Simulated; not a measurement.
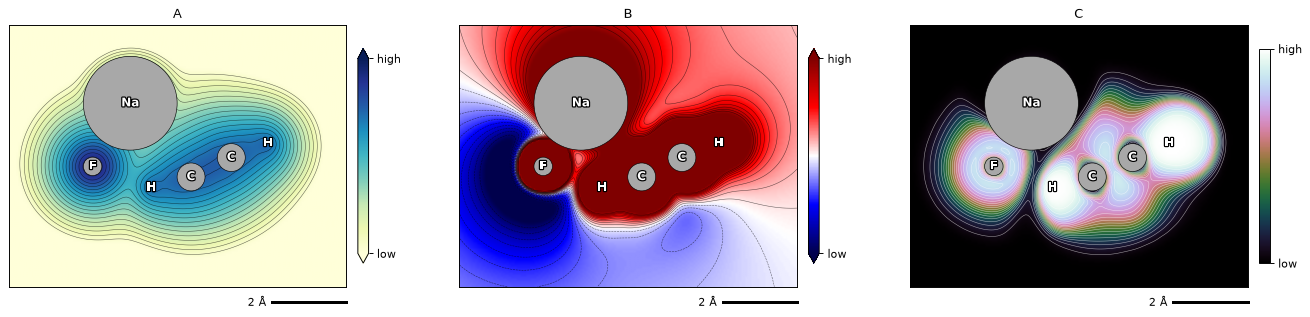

C$_{2}$H$_{2}$FNa: 3 fields on the molecular plane, with unlabelled colour scales. Grey discs cover the atomic cores.

Geometry: PBE0-D4/def2-TZVP.

Computed with isolated molecule in a Gaussian basis; Kohn-Sham density functional theory, functional PBE0.

> Match the panels to the quantities (electron density, electron localisation function and electrostatic potential).

Panel A: electron density. Panel B: electrostatic potential (strongly positive close to the atoms, with negative regions outside electron-rich atoms). Panel C: electron localisation function. From the grid: C–C (1.21 Å): the density is about 2.9 e/Å³ at the midpoint; the ELF peaks at about 0.85 between the atoms (a multiple bond). Na–F (1.98 Å): ρ is about 0.35 e/Å³ halfway; the ELF peaks at about 0.85 in the valence shell of F, 0.5 Å from its nucleus, and is about 0.10 at the midpoint: a largely ionic contact.

The run behind this (6 atoms in its input) took 3.9 s of wall time on 2 threads of Arm Neoverse V1. The command was `dft run input.yaml --threads 2 --pin off --max-ram 4350MiB --events-out events.jsonl --progress --plain --runs-dir runs`. The host was shared, so the time is rough. The program was a development build.
